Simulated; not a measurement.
## Electronic structure of C₃H₆K (charge +1) in real space

```xyz
10

C    -0.0364   -0.1205   -0.8226
C    -0.8795   -0.7505   -0.2140
C     0.9371    0.6329   -1.5959
K     0.9659   -0.4440    2.1837
H    -0.1483    2.3796    1.8864
H    -1.6962   -1.3135    0.2089
H     0.5048    0.8849   -2.5769
H    -0.5007    1.9816    1.3395
H     1.8517    0.0484   -1.7779
H     1.2091    1.5808   -1.1058
```

Geometry: PBE0-D3(BJ)/def2-SVP.

Level of theory: isolated molecule in a Gaussian basis; Kohn-Sham density functional theory, functional PBE0.

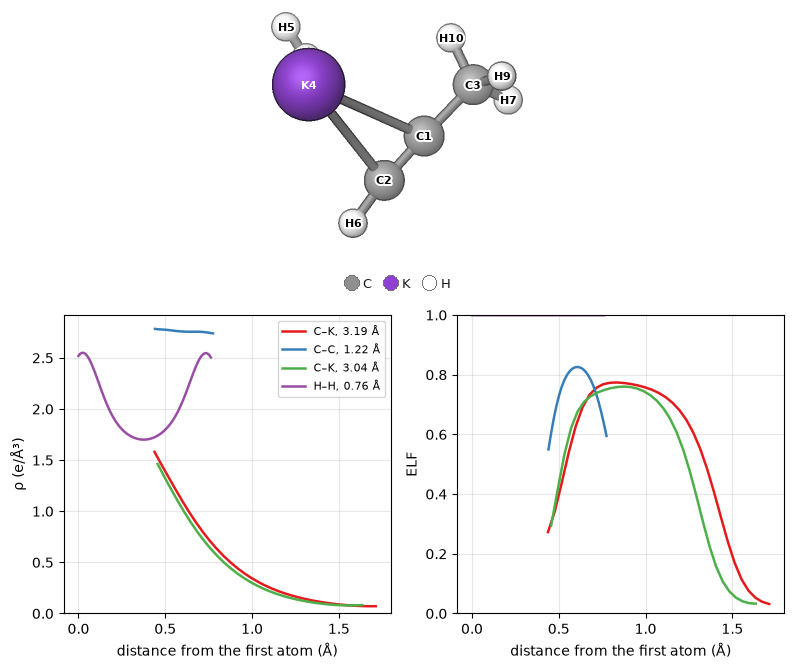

Figure 1. Electron density and electron localisation function along straight lines between neighbouring atoms. The curves leave out the atomic cores. The structure is drawn too.

Question: What can be read from the curves?

Answer: C–K (3.19 Å): the density is about 0.08 e/Å³ at the midpoint; the ELF peaks at about 0.75 in the valence shell of C, 0.8 Å from its nucleus, and is about 0.10 at the midpoint.
C–C (1.22 Å): ρ at the midpoint is about 2.8 e/Å³; the ELF peaks at about 0.85 between the atoms; a multiple bond.
C–K (3.04 Å): ρ at the midpoint is about 0.08 e/Å³; the ELF peaks at about 0.75 in the valence shell of C, 0.9 Å from its nucleus, and is about 0.05 at the midpoint.
H–H (0.76 Å): the density is about 1.7 e/Å³ at the midpoint; the ELF peaks at about 1 between the atoms.

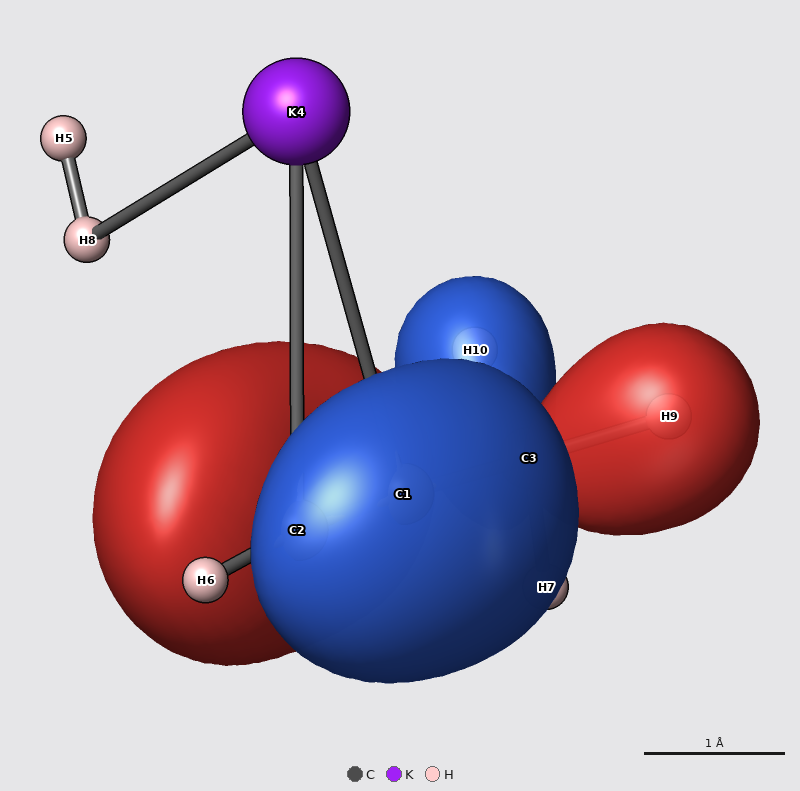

Figure 2. The HOMO at ±0.1 Å⁻³ᐟ² (blue and red are the two phases), seen at an oblique angle.

Question: Describe this orbital and give its energy.

Answer: Its weight (Hirshfeld) is mainly on C2 (about 45 %), C1 (about 35 %) and C3 (about 5 %); π-bonding across C2–C1. Its energy is −11.99 eV.

Cost: the run behind this (10 atoms in its input) took 20 s on 2 threads of AMD EPYC (Zen 3). The command was `dft run input.yaml --threads 2 --pin off --max-ram 4350MiB --events-out events.jsonl --progress --plain --runs-dir runs`. The host was shared, and the program was a development build.
